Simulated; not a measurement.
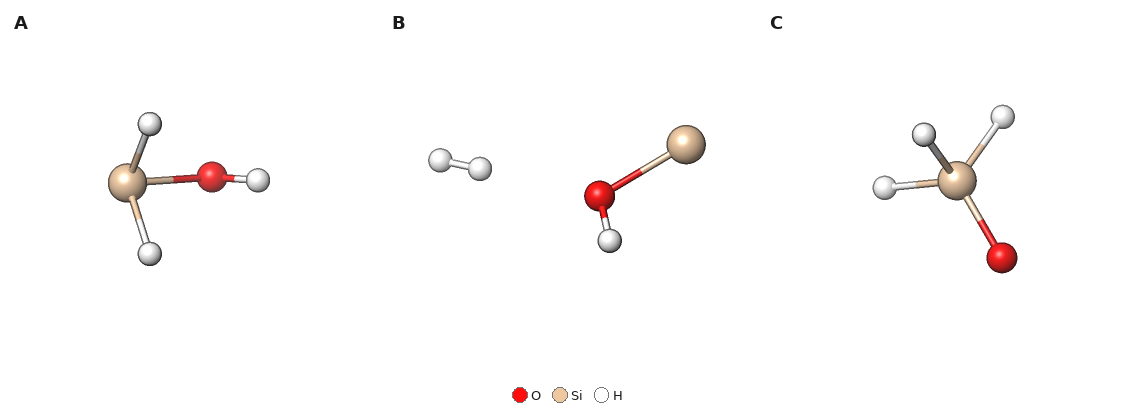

3 stationary structures of one formula. State: charge −1, singlet. Geometries: PBE0-D4/def2-TZVPD. Electronic energies: PBE-D4/def2-TZVPPD, without zero-point energy. No frequency run is at hand to confirm each as a minimum.

**Rank them by energy, lowest first.**

C is lowest (C3v); A lies 83.4 kJ/mol above it (Cs), B lies 322.5 kJ/mol above it (Cs).

Cost: 3 timed runs behind this (PBE-D4/def2-TZVPPD; inputs of 5 atoms) took 0.55 to 1.6 s of wall time each, on 2 threads of Intel Xeon 6975P-C. The hosts were shared, and the program was a development build.
